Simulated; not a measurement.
```sh
dft run in.yaml --threads 2 --pin off --events-out ev --progress --plain --max-ram 4352MiB
```

```yaml
crystal:
  periodic: [false, false, false]
  atoms:
    - {symbol: B, position_ang: [1.167975, -0.260772, -0.035290]}
    - {symbol: C, position_ang: [-0.041127, 0.730846, -0.569673]}
    - {symbol: C, position_ang: [-1.191777, 0.925803, 0.118189]}
    - {symbol: Si, position_ang: [-0.769402, -0.728833, 0.534835]}
    - {symbol: H, position_ang: [-2.002697, 1.627029, -0.018924]}
    - {symbol: H, position_ang: [0.220429, 1.219885, -1.510918]}
    - {symbol: H, position_ang: [1.958132, 0.400715, 0.572190]}
    - {symbol: H, position_ang: [1.528068, -1.199220, -0.679219]}
    - {symbol: H, position_ang: [-1.385322, -2.048430, 0.328346]}
    - {symbol: H, position_ang: [0.667883, -0.733100, 1.204211]}
basis:
  gaussian: {orbitals: def2-TZVPP}
total_charge: 1
hamiltonian: {xc: pbe, dispersion: d4}
```

What structure does this define?

It has 10 atoms: 2 carbon, 6 hydrogen, 1 boron and 1 silicon (C2H6BSi(+)). The point group is C1.

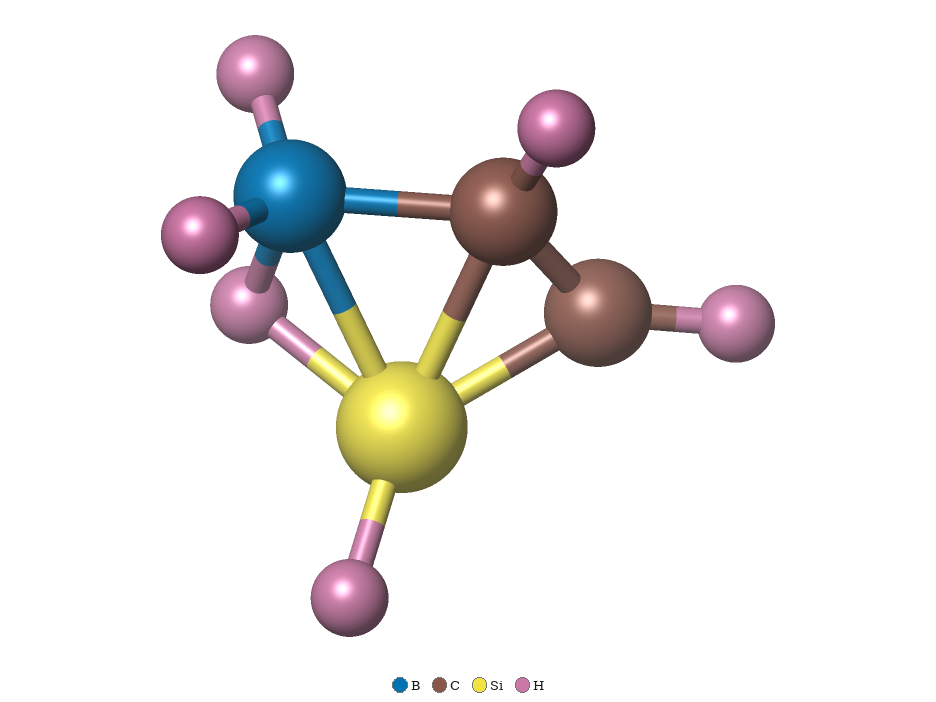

Timing: the PBE-D4/def2-TZVPP run behind this (10 atoms in its input) took 4.2 s on 2 threads of Arm Neoverse N1. The host was shared with other jobs. The program was a development build.
